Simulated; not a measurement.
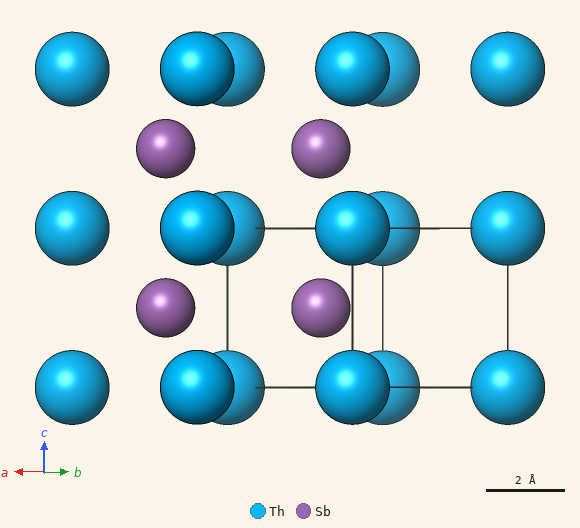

This is the input geometry for a relaxation of a crystal of ThSb (built on the WC type) (coarse preliminary run). Style: spheres-only. Shown: the cell of the calculation, repeated 2 × 1 × 2 with one cell outlined, from a free direction.

Case: volume 32.379 Å^3/atom.

All numbers below come from DFT PBEsol, scalar-relativistic, plane waves, PAW.

Input file:
```yaml
crystal:
  lattice:
    - [4.2604935784, 0.0, 0.0]
    - [-2.1302467892, 3.6896956715, 0.0]
    - [0.0, 0.0, 4.1195287119]
  atoms:
    - { symbol: Th, position: [0.0, 0.0, 0.0] }
    - { symbol: Sb, position: [0.6666666667, 0.3333333333, 0.5] }
basis:
  ecutwfc: 420
  ecutrho_ratio: 4
kpoints:
  mp_grid: { grid: [6, 6, 4] }
hamiltonian:
  xc: pbesol
scf:
  occupations: { method: gaussian, width: 0.05 }
output:
  forces: true
  stress: true
  eigenvalues: true
relax:
  f_tol: 0.04
  max_steps: 40
  cell: { stress_tol: 0.4, fix: [volume] }
```

What does the optimiser find from here?

Answer. Over 1 accepted move (2 points after the start) the energy falls by 0.4 meV per atom. All forces vanish by symmetry, so only the cell relaxes. Pressure: −2.16 GPa at the start and −2.42 GPa at the end. At 1 point the geometry stayed and the basis and grid were re-selected for the new cell (energy shift of less than 0.05 meV per atom at most each time). The atoms keep their places relative to the cell (all moves are under 0.005 Å). The drawn cell changes at constant volume: a = b 4.260 → 4.238 Å (−0.5 %), c 4.120 → 4.163 Å (+1.0 %). Some distances before and after: Th1–Sb2 3.208 → 3.212 Å. The space group stays P-6m2 (No. 187).

Final geometry:

```xyz
2
Lattice="4.2383 0.0000 0.0000 -2.1192 3.6705 0.0000 0.0000 0.0000 4.1627" Properties=species:S:1:pos:R:3 pbc="T T T"
Th    2.1192    3.6705    0.0000
Sb    2.1192    1.2235    2.0813
```

The end point in the same view:

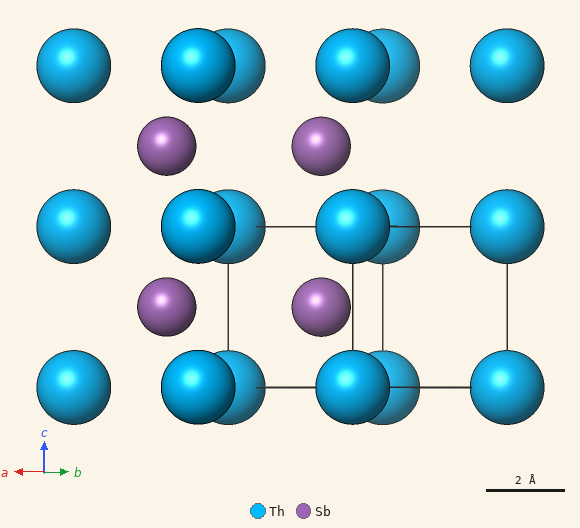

Limits of the set-up: the k-point mesh is coarse for a cell with partly filled bands.

Run time: the PBEsol fixed-volume relaxation behind this (2 atoms in its input) needed 11 s of wall time on 4 threads (processor not recorded). The program was a development build.
